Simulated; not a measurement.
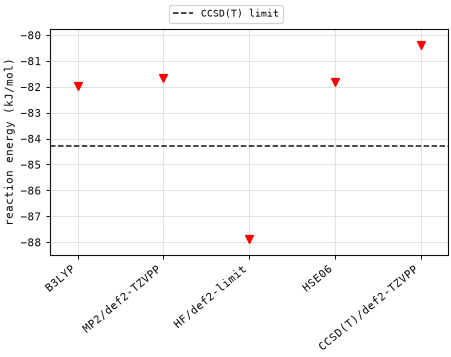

Electronic reaction energy of CH₆BNO (BNCO) + H₂ ([H][H]) → CH₆BN (BNC) + H₂O (O) (SMILES in brackets) at several levels (functionals in def2-TZVPP unless a basis is named), isolated molecules at PBE0-D4 triple-zeta geometries, minima by their frequencies, no zero-point or thermal terms. The line is frozen-core CCSD(T) at the basis limit (MP2 extrapolated from triple and quadruple zeta, plus CCSD(T) less MP2 in a smaller set). The distance of MP2/def2-TZVPP and CCSD(T)/def2-TZVPP to the limit includes basis error.

Q: Which level comes closest to the line (CCSD(T) limit), and which misses most?

A: Closest B3LYP (−82.0 kJ/mol), against −84.3 kJ/mol; farthest CCSD(T)/def2-TZVPP (−80.4 kJ/mol).

Q: Give the values.

A:
```tsv
level	kJ/mol	less CCSD(T) limit
B3LYP	−82.0	2.3
MP2/def2-TZVPP	−81.6	2.6
HF/def2-limit	−87.9	−3.6
HSE06	−81.8	2.5
CCSD(T)/def2-TZVPP	−80.4	3.9
CCSD(T) limit	−84.3	0.0
```

Known limits of this run: one conformer of each flexible molecule.
